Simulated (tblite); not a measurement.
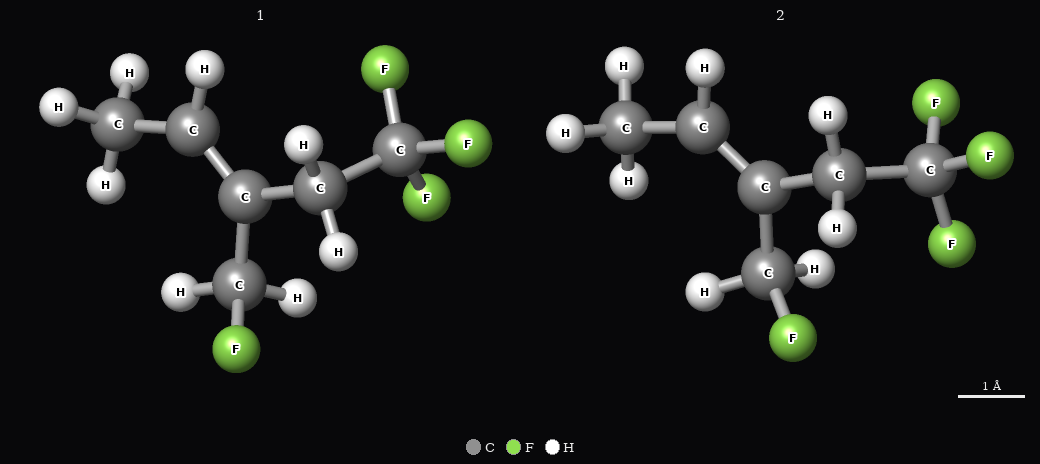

Two geometries of C₆H₈F₄, drawn at one scale. One is the start of a relaxation, the other its converged end. Style: ball-and-stick. Shown at a tilt.

Computed with GFN2-xTB geometry optimisation, gas phase in tblite. 

Q: Which geometry has the lower energy?

A: Structure 1 is the relaxed one. The largest move after the best rigid fit is that of an F atom, 0.85 Å. By element the largest moves are F 0.85 Å, H 0.57 Å, C 0.35 Å. Near-neighbour distances that change, for instance: C–F 1.357 → 1.380 Å, C–C 1.535 → 1.513 Å, C–C 1.522 → 1.503 Å, C–C 1.507 → 1.489 Å. Among the angles between lasting bonds that change: C–C–C 115.2° → 110.5°, H–C–H 105.2° → 109.1°, F–C–H 108.6° → 106.3°. Groups turn about C–C by about 30°. After 92 geometry steps the energy has fallen by 0.135 eV.

Run time: the GFN2-xTB geometry optimisation behind this (18 atoms in its input) took 1 s of wall time on one thread of Arm Neoverse N1, with a peak memory of 0.18 GiB. The host was shared, so the time is rough.
